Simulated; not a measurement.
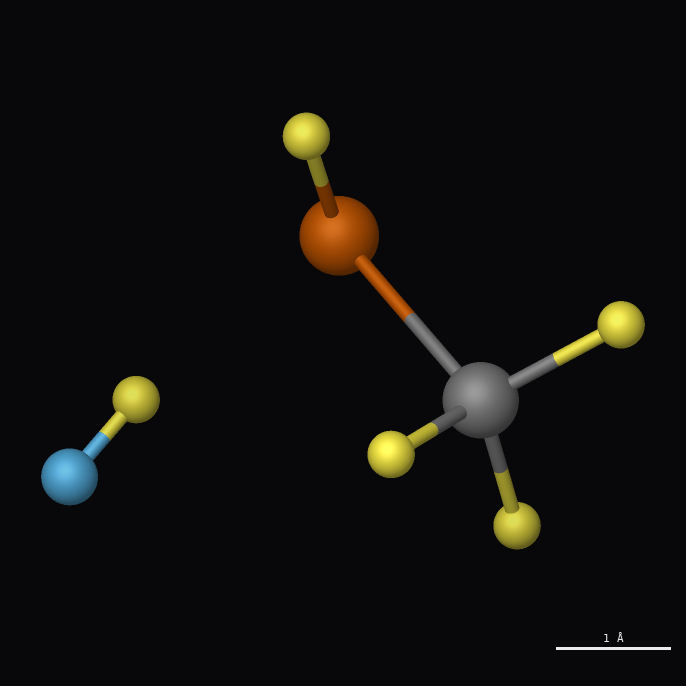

Source: calculation with the program.

The picture shows a molecular structure as a ball-and-stick model. Every bond is drawn as one stick, whatever its order. Colours: silicon grey, fluorine blue, hydrogen yellow, selenium orange.

> Give the formula.

FH5SeSi, 8 atoms: 1 fluorine, 5 hydrogen, 1 selenium and 1 silicon. Judged by distances it falls into 2 fragments: H4SeSi, HF.

> How many bonds of each kind are drawn?

3 Si–H, 1 F–H, 1 Se–Si, 1 Se–H. Sticks follow a distance rule.

> Which point group does it belong to?

C1.

> How many atoms are distinct by symmetry?

8: 1 Si, 1 F, 1 H, 1 H, 1 H, 1 H, 1 Se, 1 H.

Timing: the PBE0-D4/def2-TZVP run behind this (8 atoms in its input) needed 2 min on 4 threads of AMD EPYC. The host was shared with other jobs. The program was a development build.
